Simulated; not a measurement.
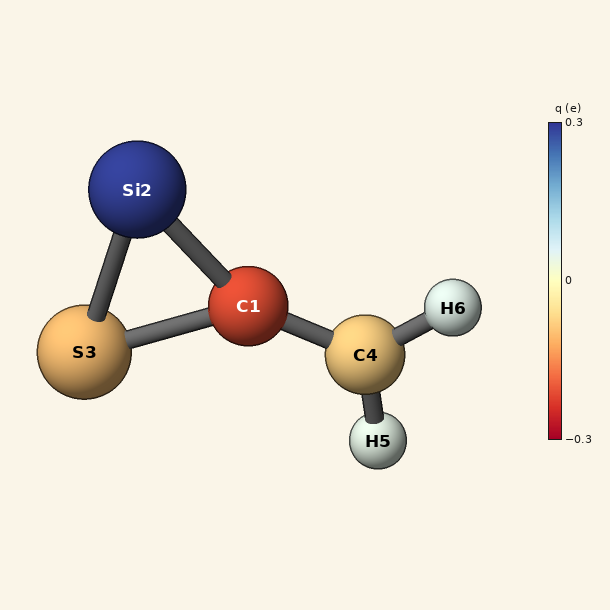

Atoms are coloured by their Mulliken charges. The computed structure is the end point of a PBE-D4/def2-SVP optimisation. No frequency run is at hand to confirm it as a minimum. Level of theory: RKS PBE-D4/def2-SVP.

Which atom carries the highest charge (most positive or least negative)?

Answer. Si2 (0.29 e).

And the lowest?

Answer. C1 (−0.21 e).

Give the Mulliken charges atom by atom.

| atom | value (e) |
| --- | --- |
| C1 | −0.21 |
| Si2 | 0.29 |
| S3 | −0.10 |
| C4 | −0.08 |
| H5 | 0.04 |
| H6 | 0.05 |

Mulliken values depend strongly on the basis set and can even reverse the polarity of a bond.

The run behind this (6 atoms in its input) took 16 s of wall time on 2 threads of Arm Neoverse V1. The host was shared, so the time is rough. The program was a development build.
